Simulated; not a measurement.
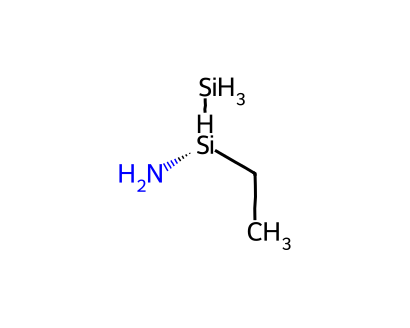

2D structure.

**Transcribe the drawing into SMILES.**

CC[Si@H](N)[SiH3]

**What is the molecular formula?**

C2H11NSi2.

**An optimisation with PBE0-D4/def2-TZVP gave a structure of which point group?**

C1.

More results for the same structure follow; atom numbers are the same in all pictures, views and colours differ. Computed geometry: PBE0-D4/def2-TZVP optimisation.

## Dipole moment

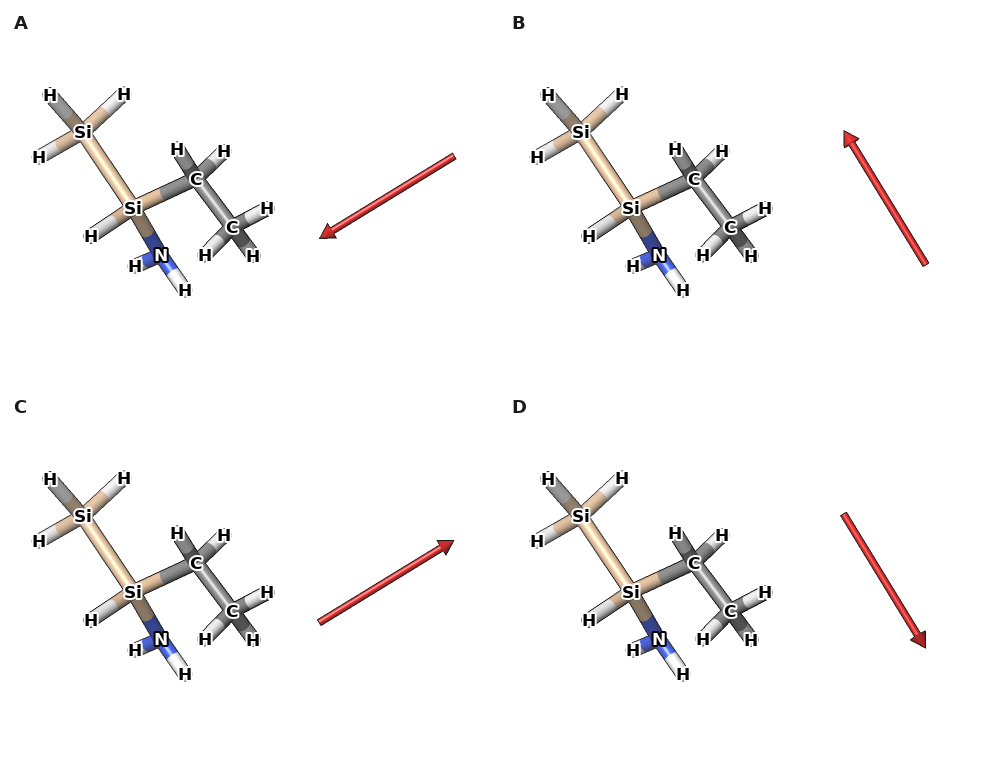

The same molecule four times, each with an arrow. Properties computed with RKS B3LYP-D4/def2-TZVPP.

**Which arrow points along the dipole moment, from the negative to the positive end?**

D. The dipole moment is 1.36 D.

## Levels of theory compared

Program: an electronic-structure code.

At this fixed geometry, give HOMO–LUMO gap (eV) at these levels: BLYP-D4/def2-TZVPP; CAM-B3LYP-D4/def2-TZVPP; HSE06 (plane-wave form)-D4/def2-TZVPP; PBE0-D4/def2-QZVPP; PBE0-D4/def2-SVP; SPW92 (LDA)/def2-TZVPP; r2SCAN-D4/def2-TZVPP; r2SCAN0-D4/def2-TZVPP; r2SCANh-D4/def2-TZVPP; revPBE-D4/def2-TZVPP; ωB97M-V/def2-SVP; ωB97M-V/def2-TZVPP.

| level | HOMO–LUMO gap (eV) |
| --- | --- |
| BLYP-D4/def2-TZVPP | 5.21 |
| CAM-B3LYP-D4/def2-TZVPP | 9.76 |
| HSE06 (plane-wave form)-D4/def2-TZVPP | 6.61 |
| PBE0-D4/def2-QZVPP | 7.27 |
| PBE0-D4/def2-SVP | 7.58 |
| SPW92 (LDA)/def2-TZVPP | 5.12 |
| r2SCAN-D4/def2-TZVPP | 5.84 |
| r2SCAN0-D4/def2-TZVPP | 7.81 |
| r2SCANh-D4/def2-TZVPP | 6.64 |
| revPBE-D4/def2-TZVPP | 5.24 |
| ωB97M-V/def2-SVP | 11.66 |
| ωB97M-V/def2-TZVPP | 11.28 |

## Vibrations

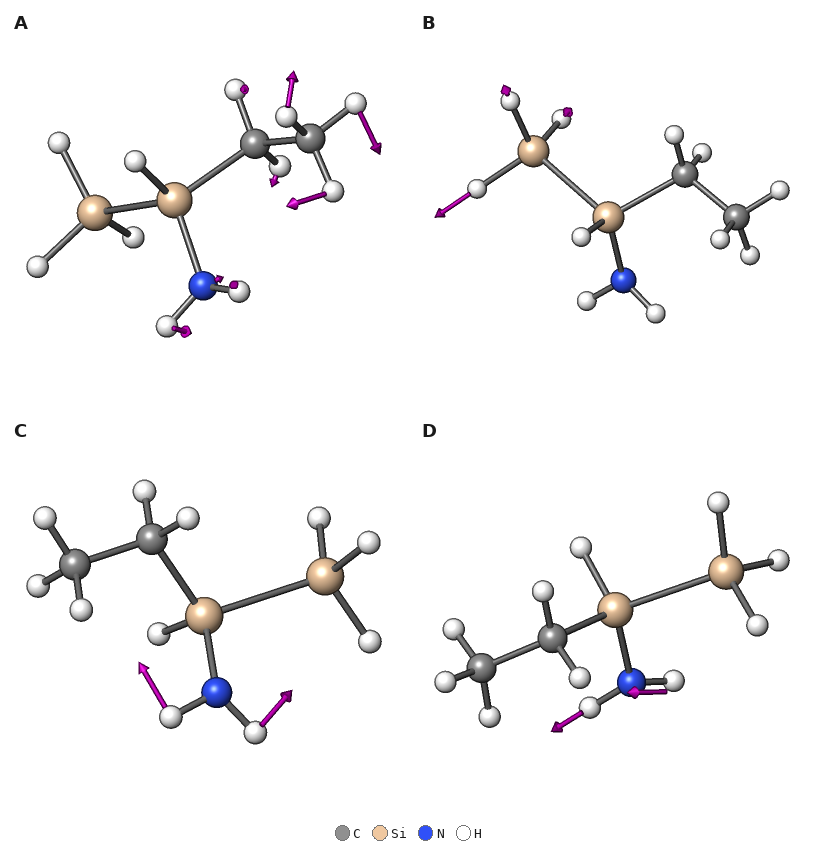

4 normal modes of one molecule or complex, as arrows. Harmonic vibrations computed with RKS PBE0-D4/def2-TZVP at a stationary point of the same level.

**Match the panels to the wavenumbers 196 cm⁻¹, 1586 cm⁻¹, 2200 cm⁻¹, 3681 cm⁻¹.**

A: 196 cm⁻¹, a torsion or out-of-plane motion in which bond lengths and bond angles hardly change
B: 2200 cm⁻¹, Si–H stretching
C: 1586 cm⁻¹, angle bending
D: 3681 cm⁻¹, out-of-phase stretching of 2 N–H bonds

## Charges

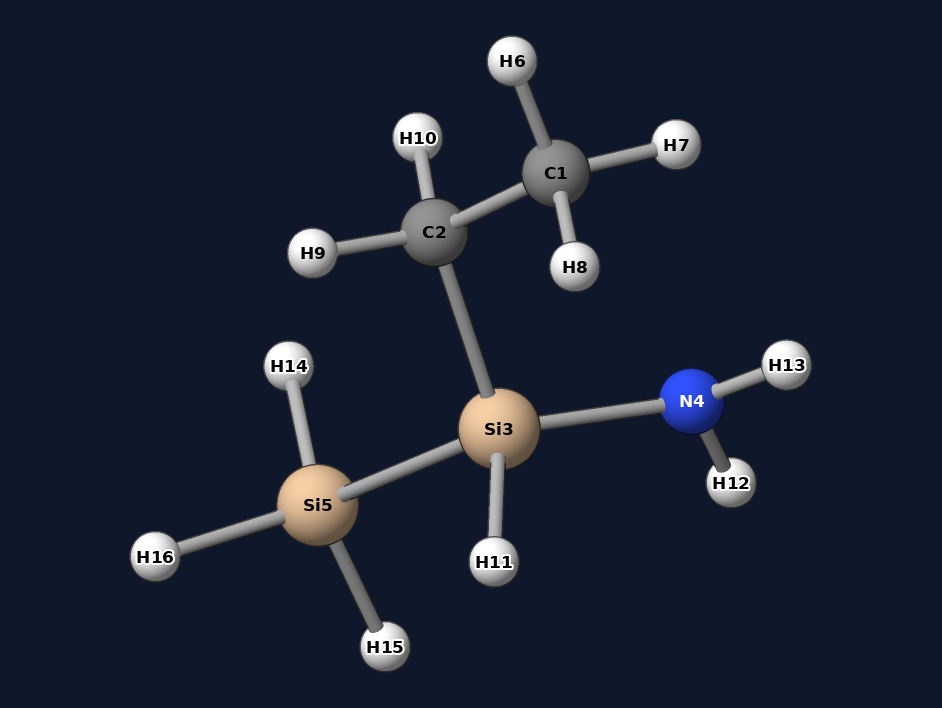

The questions are on Mulliken charges. Method: RKS B3LYP-D4/def2-TZVPP.

**Which atom carries the highest charge (most positive or least negative)?**

Si3 (0.42 e).

**And the lowest?**

N4 (−0.41 e).

List the Mulliken charges.

```csv
atom,value (e)
C1,−0.28
C2,−0.21
Si3,0.42
N4,−0.41
Si5,0.12
H6,0.09
H7,0.08
H8,0.09
H9,0.08
H10,0.08
H11,−0.13
H12,0.13
H13,0.13
H14,−0.06
H15,−0.07
H16,−0.06
```

Mulliken values depend strongly on the basis set and can even reverse the polarity of a bond.

Time and hardware: 15 timed runs behind this (inputs of 16 atoms) took 2.4 to 86 s of wall time each (median 7.5 s), on 2 threads of AMD EPYC 7R13, plus one NVIDIA H100 GPU for 13 of the runs. Of these: PBE0-D4/def2-SVP single point, 2.4 s on 2 threads; wB97M-V/def2-TZVPP single point, 6 s on one NVIDIA H100 GPU, with 2 threads; CAM-B3LYP-D4/def2-TZVPP single point, 7.5 s on one NVIDIA H100 GPU, with 2 threads; wB97M-V/def2-SVP single point, 7.5 s on 2 threads; r2SCANh-D4/def2-TZVPP single point, 10 s on one NVIDIA H100 GPU, with 2 threads; PBE0-D4/def2-TZVP vibrational analysis, 86 s on one NVIDIA H100 GPU, with 2 threads. This isn't a like-for-like benchmark. The hosts and some GPUs were shared, so the times are rough. The program was a development build.
